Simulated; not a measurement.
# 1T-ZrSe₂ monolayer: electron bands

1T-ZrSe₂ monolayer, with a = 3.698 Å in the plane. These bands were calculated with the PBEsol functional (a plane-wave cutoff of 420 eV and 12 × 12 × 1 k-points). Zero is the top of the valence band.

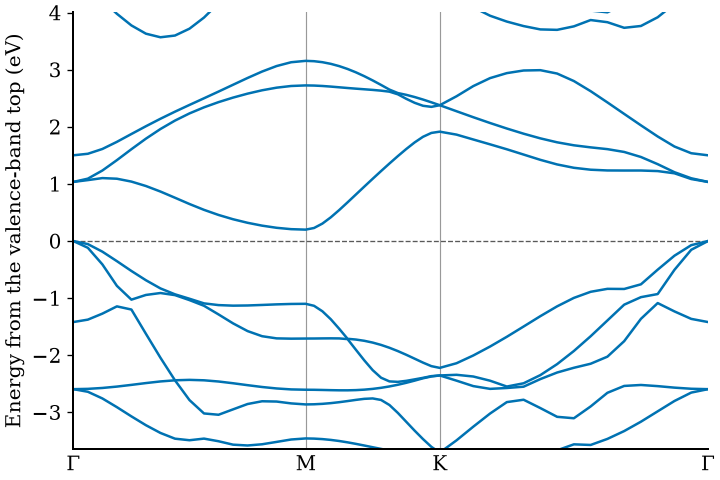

On the lines shown, the highest filled state is at Γ, the lowest empty one at M. That makes an indirect gap of 0.20 eV. Vertical transitions start at 1.04 eV, at Γ. Gaps from PBEsol tend to fall short of measured ones, often by a third or more. Spin–orbit coupling isn't included.

Measured cost: 42 s on 2 threads of Arm Neoverse N1, shared host (SCF, bands and DOS, PBEsol-D3(BJ), ZrSe2, 3 atoms, k-mesh 12×12×1, cutoff 420 eV).
